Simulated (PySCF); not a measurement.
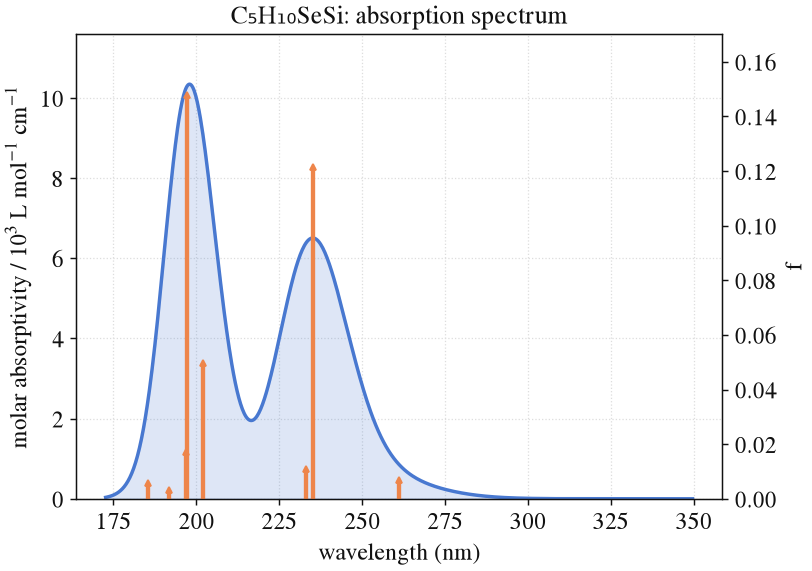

Computed absorption of C₅H₁₀SeSi, SMILES C=C[Si]1([Se]C)CC1. Vertical TDDFT excitations, ωB97X-D/def2-SVPD with PySCF 2.14.0, at a GFN2-xTB geometry (no frequency check), gas phase. Only the first 8 singlet excitations are included; each is broadened by a Gaussian of 1/e half-width 0.33 eV. Sticks give oscillator strengths (right axis).

Which of the computed transitions is the brightest, and what character does the calculation give it?

Answer. S5 at 6.29 eV (197 nm), f = 0.148, mainly HOMO−1 → LUMO (63 %) (S6 lies within 0.06 eV, too close to order).

Where is the lowest singlet, and is it bright?

Answer. S1 lies at 4.75 eV (261 nm) with f = 0.007, mainly HOMO → LUMO+1 (64 %); it is weak.

List the transitions behind the spectrum.

Answer.
| state | E (eV) | λ (nm) | f | main character |
| --- | --- | --- | --- | --- |
| S1 | 4.75 | 261 | 0.007 | HOMO → LUMO+1 (64 %) |
| S2 | 5.27 | 235 | 0.121 | HOMO → LUMO (84 %) |
| S3 | 5.32 | 233 | 0.011 | HOMO → LUMO+2 (77 %) |
| S4 | 6.14 | 202 | 0.050 | HOMO−1 → LUMO+1 (39 %) |
| S5 | 6.29 | 197 | 0.148 | HOMO−1 → LUMO (63 %) |
| S6 | 6.30 | 197 | 0.017 | HOMO → LUMO+5 (41 %) |
| S7 | 6.47 | 192 | 0.003 | HOMO−1 → LUMO+2 (52 %) |
| S8 | 6.68 | 186 | 0.006 | HOMO → LUMO+4 (35 %) |

Known limits of this run: the tight-binding geometry is rougher than a DFT one and adds to the error; spin-orbit coupling is left out, and with Se it can shift these levels and split any degenerate set; one conformer of a flexible molecule; core orbitals are frozen in the response.

Timing: the TDDFT wB97X-D/def2-SVPD run behind this (17 atoms in its input) took 3.1 min (wall time) on one thread of Intel Xeon at 2.5 GHz, with a peak memory of 1.1 GiB. The host was shared with other jobs.
